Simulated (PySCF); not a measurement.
# C₂H₆BCl₃O (B(OMe2)Cl3): what the fields show

| atom | x (Å) | y (Å) | z (Å) |
| --- | --- | --- | --- |
| B | 0.1742 | -0.3453 | -1.4751 |
| O | 0.1738 | -0.2992 | 0.1587 |
| C | -1.1030 | -0.4538 | 0.8022 |
| C | 0.9723 | 0.7264 | 0.7739 |
| H | -1.5939 | -1.3098 | 0.3311 |
| H | -1.6975 | 0.4597 | 0.6568 |
| H | -0.9177 | -0.6468 | 1.8659 |
| H | 0.4905 | 1.7035 | 0.6251 |
| H | 1.0631 | 0.4830 | 1.8396 |
| H | 1.9502 | 0.7036 | 0.2857 |
| Cl | 1.9223 | -0.3707 | -1.9599 |
| Cl | -0.7095 | 1.1751 | -1.9686 |
| Cl | -0.6942 | -1.8778 | -1.9132 |

Geometry: PBE0-D3(BJ)/def2-SVP.

Level of theory: wB97X-D/def2-SVPD, SCF density, gas phase in PySCF.

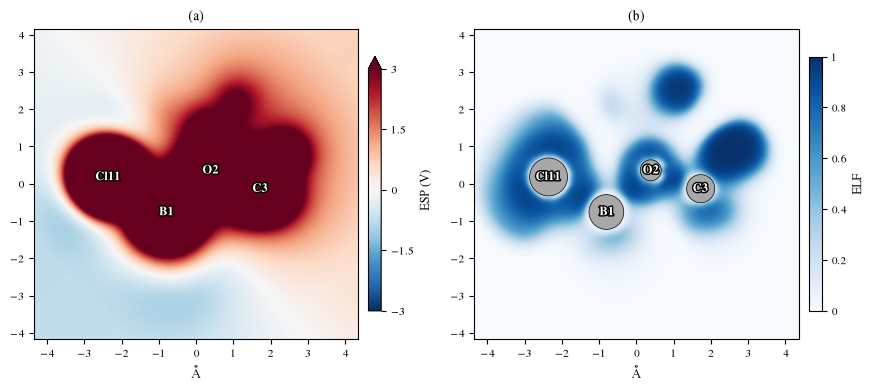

Figure 1. (a) molecular electrostatic potential; (b) ELF on the plane of atoms O2, B1 and Cl11. Grey discs cover the atomic cores in the ELF map.

Read the bonding off the picture.

- Atoms in the plane: B, O, C and Cl.
- C–O (1.44 Å): the ELF peaks at about 0.90 between the atoms (a polar covalent bond).
- B–O (1.63 Å): the ELF peaks at about 0.90 between the atoms, as expected for a shared but strongly polarised pair.
- B–Cl (1.81 Å): the ELF peaks at about 0.90 between the atoms: a polar covalent bond.
- The ELF also peaks beside Cl11, away from the bonds: lone-pair regions.
- In this plane, outside the dense part of the molecule, the potential is most negative (−1.0 V) near Cl11.

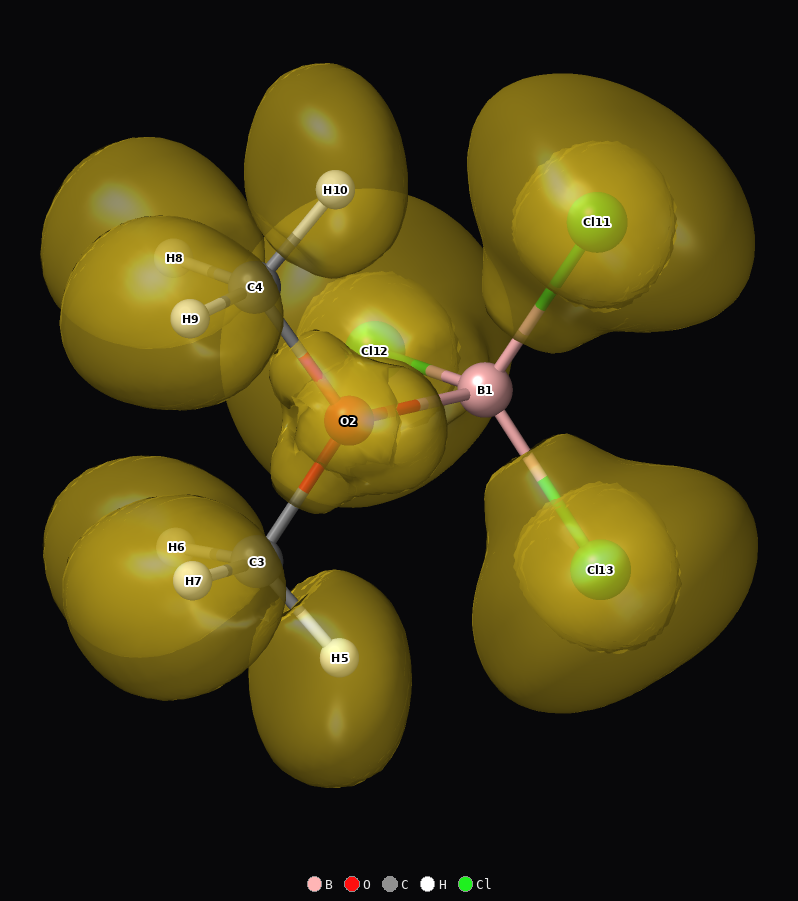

Figure 2. Isosurface of the electron localisation function at 0.75 (yellow), seen at a tilt. Core shells and regions of very low density are left out.

Identify the bonds, lone pairs and shells in this picture.

The surface consists of six regions around hydrogen nuclei, three regions on Cl in which the atom's valence shell and bonds are merged and one region on O in which the atom's valence shell and bonds are merged.

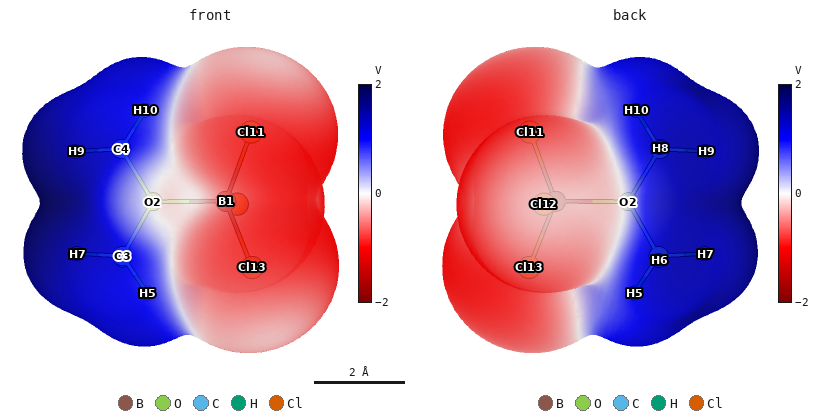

Figure 3. The electrostatic potential painted on the density surface at 0.002 e/bohr³, seen from the front and from behind; red is negative and blue positive.

Where is the surface potential most negative and most positive?

The most negative region (about −1.0 V, or −23 kcal/mol for a unit charge) lies over Cl11, Cl12 and Cl13, the most positive (about +1.9 V, or +44 kcal/mol for a unit charge) over H7 and H9.

Timing: the TDDFT wB97X-D/def2-SVPD run behind this (13 atoms in its input) took 6.5 min of wall time on one thread of AMD EPYC, with a peak memory of 1.2 GiB. The host was shared with other jobs.
